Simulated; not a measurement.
## Cr2Br3: geometry relaxation (part 1 of 2)

The run: geometry relaxation of Cr2Br3 (P1, 10 atoms in the cell). Method and program: DFT PBE, scalar-relativistic, plane waves, PAW.

The structure was made by a generator, so it may or may not be a known phase. The run did not end well.

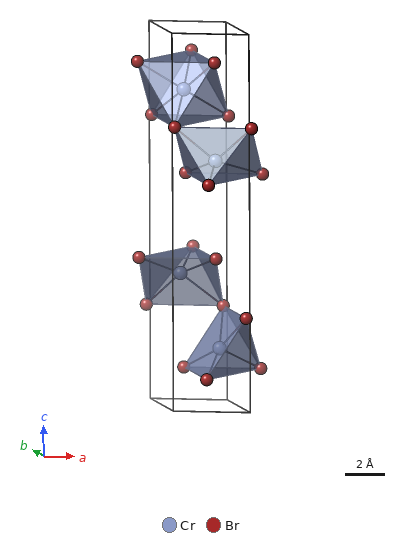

*The structure as given in the input (polyhedral view of the cell of the calculation, seen slightly off an axis; polyhedra are completed across the faces of the cell). An atom can appear more than once, as a periodic image.*

**Input file**
```yaml
crystal:
  lattice:
    - [4.1063029677, 0.0020797762, 0.0275512405]
    - [-2.0513503447, 3.5077767152, 0.0262712022]
    - [0.1360088963, 0.2282777528, 19.8771078507]
  atoms:
    - { symbol: Cr, position: [0.2986792165, 0.6713998944, 0.3440247108], spin: -4.22 }
    - { symbol: Cr, position: [0.3336590997, 0.6184338463, 0.8322404555], spin: -4.22 }
    - { symbol: Cr, position: [0.7151721064, 0.3771081203, 0.1568251238], spin: 4.22 }
    - { symbol: Cr, position: [0.6476208916, 0.2989406937, 0.6545630243], spin: 4.22 }
    - { symbol: Br, position: [-0.0726889079, -0.0801444094, 0.2516306538] }
    - { symbol: Br, position: [0.0389742419, 0.0304084076, 0.750530903] }
    - { symbol: Br, position: [0.3376842124, 0.672758732, 0.0954637975] }
    - { symbol: Br, position: [0.3823860003, 0.7105278695, 0.6087932308] }
    - { symbol: Br, position: [0.6599099894, 0.3358587872, 0.3940440552] }
    - { symbol: Br, position: [0.6586031496, 0.3647080584, 0.9118840453] }
basis:
  ecutwfc: 420
kpoints:
  mp_grid: { grid: [6, 6, 1] }
hamiltonian:
  xc: pbe
scf:
  occupations: { method: gaussian, width: 0.2 }
  lower_state_search: "off"
output:
  forces: true
  stress: true
  eigenvalues: true
  populations: true
magnetization:
  spin_polarized: true
relax:
  adjacent_minimum: "off"
  f_tol: 0.025
  max_steps: 60
  cell: { stress_tol: 0.25 }
```

Run on 1 thread of Intel Xeon @ 2.70GHz, 189 GiB of memory available, shared host.

Launch command:
```bash
dft run input.yaml --threads 1 --pin off --max-ram 2560MiB --backend cpu --events-out ev --progress --plain --runs-dir out
```

**The program's output**
```
Engine: dft, x86_64-unknown-linux-gnu
Pseudopotentials: kind: paw
Pseudopotential: Cr, paw, valence charge 14, recommended cutoff 420 eV (normal), Cr.paw
Pseudopotential: Br, paw, valence charge 7, recommended cutoff 420 eV (normal), Br.paw
Functional definition: PBE
  parameter kappa = 0.804
  parameter beta = 0.06672455060314922
  exchange = pbe_x(kappa = kappa, mu = beta*pi^2/3)
  correlation = pbe_c(beta = beta)
Crystal: 10 atoms, lattice volume = 286.344 Å³
Basis set: ecut = 420 eV, 5561 PW (Γ), exchange–correlation on 60×60×270 points (8 copies of the dense FFT grid, shifted against one another)
Bands: 69, of which v1, the nominal top of the filled ones, is band 49 counted from 1 (48 counted from 0)
Symmetry: 1 space group operations
Space group: P1 (ITA 1), of the structure as read, at distance tolerance 6.6e-5 Å
Magnetic group: BNS 1.1 (UNI 1), of the structure as read, at distance tolerance 6.6e-5 Å
k-points: 20 of 36 (time reversal used)
Non-local potential: Cr, projectors of the file, l = 0: 3, l = 1: 2, l = 2: 3, l = 3: 1
Non-local potential: Br, projectors of the file, l = 0: 2, l = 1: 2, l = 2: 2
PAW form: soft (Blöchl's): semilocal exchange-correlation on the pseudo side does not see the compensation charge
PAW one-centre angular grid: Cr, 590 points (default); XC on 64 Gauss nodes
PAW one-centre angular grid: Br, 110 points (default); XC on 64 Gauss nodes
Initial density: superposition of atomic densities (chi_scale 0.1, normalization cell, long waves kept (reshape's long-wave potential 0.78 eV rms))
Starting moments: Σ|m| = 16.88 μB on 4 of 10 sites
Starting magnetic order: compensated ferrimagnet; no operation exchanges its spin sublattices
Initial wavefunctions: pseudopotential atomic-orbital guess
Functional: x = pbe(κ = 0.804, μ = 0.2195149727645171), c = pbe(β = 0.06672455060314922)
SCF iter   1: F=—  HF=-30218.412734 eV  |F-HF|=—  |Δ(HF+E_count)|=         —  Δρ=5.63e-2 (↑5.13e-2 ↓5.63e-2)  dr2=5.13e1  dr2_m=2.46e0  M=-0.258 μB ∫|m|=18.459 μB  β_m=0.30  ethr=3.10e-3  ⟨swp⟩=8.3  Hψ=12433  notcnv=0  defer=6
preconditioner: auto → Kerker (q_TF=auto, 2.282 Å⁻¹)  [metal: Δε(μ)=0.009 eV  Ē_g=7.944 eV  σ=0.200 eV  W_gap=0.03  n_scr=68 (ndim 8)  ℏωp=17.8 eV  f_vac=0.119  D(μ)=6.18/eV (n_scr^D=42)]
spin=Collinear: Kerker preconditioning applied to the charge; magnetization (m = ρ↑ − ρ↓) channel mixes plain (no charge-response kernel on spin).
SCF iter   2: F=—  HF=-30213.438055 eV  |F-HF|=—  |Δ(HF+E_count)|=    4.97e0  Δρ=2.35e-2 (↑2.35e-2 ↓1.48e-2)  dr2=7.19e0  dr2_m=5.43e-1  M=0.573 μB ∫|m|=17.833 μB  β_m=0.30  ethr=3.10e-3  ⟨swp⟩=3.0  Hψ=5900  notcnv=0  defer=381
Mixer restart at iter 2: flushing history
spin-set hold released at iteration 2 (the charge has settled, or the pull on large starting moments outlasts its swing): the magnetisation degrees of freedom join the quasi-Newton model from the next iteration; the mixer history was flushed
SCF iter   3: F=—  HF=-30213.072138 eV  |F-HF|=—  |Δ(HF+E_count)|=   3.66e-1  Δρ=2.03e-2 (↑1.63e-2 ↓2.03e-2)  dr2=9.74e0  dr2_m=4.38e-1  M=-0.905 μB ∫|m|=17.837 μB  β_m=0.32  ethr=3.10e-3  ⟨swp⟩=2.1  Hψ=3616  notcnv=0  defer=485
SCF iter   4: F=—  HF=-30212.981842 eV  |F-HF|=—  |Δ(HF+E_count)|=   9.03e-2  Δρ=2.50e-2 (↑2.50e-2 ↓1.45e-2)  dr2=5.98e0  dr2_m=5.14e-1  M=1.165 μB ∫|m|=17.800 μB  β_m=0.23  ethr=3.10e-3  ⟨swp⟩=2.9  Hψ=4014  notcnv=0  defer=476
SCF iter   5: F=—  HF=-30212.705513 eV  |F-HF|=—  |Δ(HF+E_count)|=   2.76e-1  Δρ=1.32e-2 (↑4.75e-3 ↓1.32e-2)  dr2=4.13e0  dr2_m=1.14e-1  M=-0.103 μB ∫|m|=17.751 μB  β_m=0.23  ethr=3.10e-3  ⟨swp⟩=2.4  Hψ=3540  notcnv=0  defer=478
SCF iter   6: F=—  HF=-30212.603245 eV  |F-HF|=—  |Δ(HF+E_count)|=   1.02e-1  Δρ=6.76e-3 (↑3.67e-3 ↓6.76e-3)  dr2=1.29e0  dr2_m=2.47e-2  M=0.082 μB ∫|m|=17.756 μB  β_m=0.31  ethr=3.10e-3  ⟨swp⟩=2.5  Hψ=2941  notcnv=0  defer=477
SCF iter   7: F=—  HF=-30212.519489 eV  |F-HF|=—  |Δ(HF+E_count)|=   8.38e-2  Δρ=7.38e-3 (↑7.38e-3 ↓5.27e-3)  dr2=1.52e0  dr2_m=4.71e-2  M=-0.308 μB ∫|m|=17.762 μB  β_m=0.35  ethr=1.31e-3  ⟨swp⟩=2.0  Hψ=2969  notcnv=0  defer=488
SCF iter   8: F=—  HF=-30212.443606 eV  |F-HF|=—  |Δ(HF+E_count)|=   7.59e-2  Δρ=6.27e-3 (↑5.83e-3 ↓6.27e-3)  dr2=7.36e-1  dr2_m=4.60e-2  M=0.465 μB ∫|m|=17.787 μB  β_m=0.31  ethr=1.31e-3  ⟨swp⟩=1.7  Hψ=2710  notcnv=0  defer=491
SCF iter   9: F=—  HF=-30212.415626 eV  |F-HF|=—  |Δ(HF+E_count)|=   2.80e-2  Δρ=5.24e-3 (↑5.24e-3 ↓2.95e-3)  dr2=4.73e-1  dr2_m=2.03e-2  M=0.238 μB ∫|m|=17.779 μB  β_m=0.66  ethr=7.51e-4  ⟨swp⟩=1.5  Hψ=2460  notcnv=0  defer=487
SCF iter  10: F=—  HF=-30212.418339 eV  |F-HF|=—  |Δ(HF+E_count)|=   2.71e-3  Δρ=5.44e-3 (↑5.44e-3 ↓2.94e-3)  dr2=4.85e-1  dr2_m=2.43e-2  M=-0.027 μB ∫|m|=17.785 μB  β_m=0.66  ethr=4.83e-4  ⟨swp⟩=1.2  Hψ=2648  notcnv=0  defer=478
SCF iter  11: F=—  HF=-30212.418078 eV  |F-HF|=—  |Δ(HF+E_count)|=   2.60e-4  Δρ=3.24e-3 (↑2.17e-3 ↓3.24e-3)  dr2=1.80e-1  dr2_m=9.70e-3  M=0.033 μB ∫|m|=17.772 μB  β_m=0.58  ethr=4.83e-4  ⟨swp⟩=1.1  Hψ=2702  notcnv=0  defer=481
SCF iter  12: F=—  HF=-30212.418529 eV  |F-HF|=—  |Δ(HF+E_count)|=   4.51e-4  Δρ=1.46e-3 (↑5.50e-4 ↓1.46e-3)  dr2=3.99e-2  dr2_m=1.46e-3  M=0.149 μB ∫|m|=17.762 μB  β_m=0.48  ethr=1.84e-4  ⟨swp⟩=1.0  Hψ=2391  notcnv=0  defer=481
SCF iter  13: F=—  HF=-30212.418723 eV  |F-HF|=—  |Δ(HF+E_count)|=   1.94e-4  Δρ=1.22e-3 (↑3.04e-4 ↓1.22e-3)  dr2=3.10e-2  dr2_m=9.53e-4  M=0.124 μB ∫|m|=17.761 μB  β_m=0.32  ethr=4.07e-5  ⟨swp⟩=1.1  Hψ=2275  notcnv=0  defer=481
SCF iter  14: F=—  HF=-30212.418689 eV  |F-HF|=—  |Δ(HF+E_count)|=   3.36e-5  Δρ=4.20e-4 (↑1.66e-4 ↓4.20e-4)  dr2=5.49e-3  dr2_m=1.26e-4  M=0.111 μB ∫|m|=17.760 μB  β_m=0.29  ethr=3.17e-5  ⟨swp⟩=1.0  Hψ=2272  notcnv=0  defer=481
SCF iter  15: F=—  HF=-30212.418591 eV  |F-HF|=—  |Δ(HF+E_count)|=   9.87e-5  Δρ=2.68e-4 (↑7.36e-5 ↓2.68e-4)  dr2=2.06e-3  dr2_m=4.84e-5  M=0.101 μB ∫|m|=17.760 μB  β_m=0.29  ethr=5.60e-6  ⟨swp⟩=1.2  Hψ=2317  notcnv=0  defer=481
SCF iter  16: F=—  HF=-30212.418564 eV  |F-HF|=—  |Δ(HF+E_count)|=   2.63e-5  Δρ=8.79e-5 (↑4.95e-5 ↓8.79e-5)  dr2=4.59e-4  dr2_m=4.95e-6  M=0.100 μB ∫|m|=17.760 μB  β_m=0.44  ethr=2.10e-6  ⟨swp⟩=1.4  Hψ=2315  notcnv=0  defer=481
SCF iter  17: F=—  HF=-30212.418596 eV  |F-HF|=—  |Δ(HF+E_count)|=   3.12e-5  Δρ=2.52e-4 (↑1.41e-4 ↓2.52e-4)  dr2=1.30e-3  dr2_m=5.18e-5  M=0.108 μB ∫|m|=17.760 μB  β_m=0.30  ethr=4.69e-7  ⟨swp⟩=1.8  Hψ=2527  notcnv=0  defer=481  recentre
SCF iter  18: F=—  HF=-30212.418572 eV  |F-HF|=—  |Δ(HF+E_count)|=   2.33e-5  Δρ=9.21e-5 (↑9.21e-5 ↓3.11e-5)  dr2=1.68e-4  dr2_m=5.16e-6  M=0.099 μB ∫|m|=17.760 μB  β_m=0.32  ethr=4.69e-7  ⟨swp⟩=1.0  Hψ=2272  notcnv=0  defer=481
SCF iter  19: F=—  HF=-30212.418584 eV  |F-HF|=—  |Δ(HF+E_count)|=   1.21e-5  Δρ=4.40e-5 (↑4.40e-5 ↓3.06e-5)  dr2=1.41e-4  dr2_m=1.14e-6  M=0.099 μB ∫|m|=17.760 μB  β_m=0.41  ethr=1.71e-7  ⟨swp⟩=1.0  Hψ=2273  notcnv=0  defer=481
SCF iter  20: F=—  HF=-30212.418602 eV  |F-HF|=—  |Δ(HF+E_count)|=   1.75e-5  Δρ=2.07e-4 (↑2.07e-4 ↓1.76e-4)  dr2=6.08e-4  dr2_m=4.69e-5  M=0.110 μB ∫|m|=17.760 μB  β_m=0.26  ethr=1.44e-7  ⟨swp⟩=1.0  Hψ=2272  notcnv=0  defer=481  recentre
SCF iter  21: F=—  HF=-30212.418593 eV  |F-HF|=—  |Δ(HF+E_count)|=   8.67e-6  Δρ=6.94e-5 (↑6.94e-5 ↓5.05e-5)  dr2=1.77e-4  dr2_m=4.82e-6  M=0.096 μB ∫|m|=17.760 μB  β_m=0.20  ethr=1.44e-7  ⟨swp⟩=1.6  Hψ=2376  notcnv=0  defer=481
SCF iter  22: F=—  HF=-30212.418592 eV  |F-HF|=—  |Δ(HF+E_count)|=   1.68e-6  Δρ=4.53e-5 (↑4.53e-5 ↓1.96e-5)  dr2=9.44e-5  dr2_m=1.58e-6  M=0.097 μB ∫|m|=17.760 μB  β_m=0.17  ethr=1.44e-7  ⟨swp⟩=1.0  Hψ=2272  notcnv=0  defer=481
SCF iter  23: F=—  HF=-30212.418731 eV  |F-HF|=—  |Δ(HF+E_count)|=   1.39e-4  Δρ=2.08e-5 (↑2.08e-5 ↓1.82e-5)  dr2=4.35e-5  dr2_m=3.85e-7  M=0.098 μB ∫|m|=17.760 μB  β_m=0.16  ethr=9.63e-8  ⟨swp⟩=1.0  Hψ=2651  notcnv=0  defer=482
SCF iter  24: F=—  HF=-30212.418730 eV  |F-HF|=—  |Δ(HF+E_count)|=   1.05e-6  Δρ=1.56e-5 (↑1.32e-5 ↓1.56e-5)  dr2=2.34e-5  dr2_m=1.71e-7  M=0.098 μB ∫|m|=17.760 μB  β_m=0.17  ethr=4.44e-8  ⟨swp⟩=1.0  Hψ=2296  notcnv=0  defer=482
SCF iter  25: F=—  HF=-30212.418731 eV  |F-HF|=—  |Δ(HF+E_count)|=   1.12e-6  Δρ=1.80e-5 (↑1.17e-5 ↓1.80e-5)  dr2=1.44e-5  dr2_m=2.16e-7  M=0.098 μB ∫|m|=17.760 μB  β_m=0.17  ethr=2.39e-8  ⟨swp⟩=1.0  Hψ=2273  notcnv=0  defer=482
SCF iter  26: F=—  HF=-30212.418732 eV  |F-HF|=—  |Δ(HF+E_count)|=   7.07e-7  Δρ=8.14e-6 (↑7.86e-6 ↓8.14e-6)  dr2=5.38e-6  dr2_m=6.71e-8  M=0.098 μB ∫|m|=17.760 μB  β_m=0.22  ethr=1.47e-8  ⟨swp⟩=1.7  Hψ=2343  notcnv=0  defer=482
SCF iter  27: F=—  HF=-30212.418732 eV  |F-HF|=—  |Δ(HF+E_count)|=   1.20e-7  Δρ=9.44e-6 (↑9.44e-6 ↓9.28e-6)  dr2=6.49e-6  dr2_m=9.84e-8  M=0.098 μB ∫|m|=17.760 μB  β_m=0.22  ethr=5.49e-9  ⟨swp⟩=1.1  Hψ=2274  notcnv=0  defer=482
SCF iter  28: F=—  HF=-30212.418732 eV  |F-HF|=—  |Δ(HF+E_count)|=   4.33e-8  Δρ=6.63e-6 (↑6.63e-6 ↓4.44e-6)  dr2=9.49e-7  dr2_m=2.72e-8  M=0.098 μB ∫|m|=17.760 μB  β_m=0.25  ethr=5.49e-9  ⟨swp⟩=1.0  Hψ=2272  notcnv=0  defer=482
SCF iter  29: F=—  HF=-30212.418732 eV  |F-HF|=—  |Δ(HF+E_count)|=   5.12e-8  Δρ=1.01e-5 (↑1.01e-5 ↓3.78e-6)  dr2=2.90e-6  dr2_m=7.60e-8  M=0.098 μB ∫|m|=17.760 μB  β_m=0.23  ethr=9.68e-10  ⟨swp⟩=2.2  Hψ=2979  notcnv=0  defer=482  recentre
SCF iter  30: F=—  HF=-30212.418732 eV  |F-HF|=—  |Δ(HF+E_count)|=   3.17e-8  Δρ=6.49e-6 (↑6.49e-6 ↓5.72e-6)  dr2=1.42e-6  dr2_m=4.78e-8  M=0.098 μB ∫|m|=17.760 μB  β_m=0.21  ethr=9.68e-10  ⟨swp⟩=1.0  Hψ=2272  notcnv=0  defer=482
SCF iter  31: F=—  HF=-30212.418732 eV  |F-HF|=—  |Δ(HF+E_count)|=   5.16e-8  Δρ=3.87e-6 (↑3.23e-6 ↓3.87e-6)  dr2=4.59e-7  dr2_m=1.71e-8  M=0.098 μB ∫|m|=17.760 μB  β_m=0.34  ethr=9.68e-10  ⟨swp⟩=1.0  Hψ=2272  notcnv=0  defer=482
SCF iter  32: F=—  HF=-30212.418732 eV  |F-HF|=—  |Δ(HF+E_count)|=   2.25e-8  Δρ=5.41e-6 (↑5.41e-6 ↓5.15e-6)  dr2=5.09e-7  dr2_m=3.44e-8  M=0.098 μB ∫|m|=17.760 μB  β_m=0.29  ethr=4.69e-10  ⟨swp⟩=1.4  Hψ=2299  notcnv=0  defer=482
SCF iter  33: F=—  HF=-30212.418732 eV  |F-HF|=—  |Δ(HF+E_count)|=   1.51e-8  Δρ=3.77e-6 (↑2.46e-6 ↓3.77e-6)  dr2=3.11e-7  dr2_m=1.10e-8  M=0.098 μB ∫|m|=17.760 μB  β_m=0.26  ethr=4.69e-10  ⟨swp⟩=1.0  Hψ=2272  notcnv=0  defer=482
SCF iter  34: F=—  HF=-30212.418732 eV  |F-HF|=—  |Δ(HF+E_count)|=   4.37e-9  Δρ=2.89e-6 (↑2.89e-6 ↓1.56e-6)  dr2=1.46e-7  dr2_m=5.71e-9  M=0.098 μB ∫|m|=17.760 μB  β_m=0.26  ethr=3.17e-10  ⟨swp⟩=1.0  Hψ=2272  notcnv=0  defer=482
SCF iter  35: F=-30212.418732 eV  HF=-30212.418732 eV  |F-HF|=7.44e-8  |Δ(HF+E_count)|=   9.05e-9  Δρ=1.27e-6 (↑1.00e-6 ↓1.27e-6)  dr2=7.92e-8  dr2_m=1.57e-9  M=0.098 μB ∫|m|=17.760 μB  ethr=1.02e-10  ⟨swp⟩=13.5  Hψ=12318  notcnv=0
SCF 1 converged in 35 iterations: F = -30212.418732 eV  dr2 = 7.92e-8
  greatest PAW one-centre occupation: 1.000 electrons in one spin orbital (limit 2), on the Cr atom at site 3 (counted from 0), in its partial waves of l = 1
relax step   1: F+E_penalty+E_count = -30212.41873165 eV  Δ(F+E_penalty+E_count) = +0.000e0 eV  max|allowed force component| = 1.934e0 eV/Å  Δτ_max = 0.0000 Å  P = +1.101 GPa  Ω = 286.344 Å³  (35 SCF iters, dr2 threshold 1.00e-7 eV, accepted)
Crystal: 10 atoms, lattice volume = 286.102 Å³
Basis set: ecut = 420 eV, 5593 PW (Γ), exchange–correlation on 60×60×270 points (8 copies of the dense FFT grid, shifted against one another)
Initial density: handed on by an earlier stage of this run
Starting moments: Σ|m| = 16.88 μB on 4 of 10 sites; this step starts from the density that it was given
Initial wavefunctions: those handed on with the density
```

Timing: the PBE cell relaxation behind this (10 atoms in its input) was stopped at its time limit after 9.3 min of wall time on one thread of Intel Xeon at 2.7 GHz. The machine was shared, and the program was a development build.
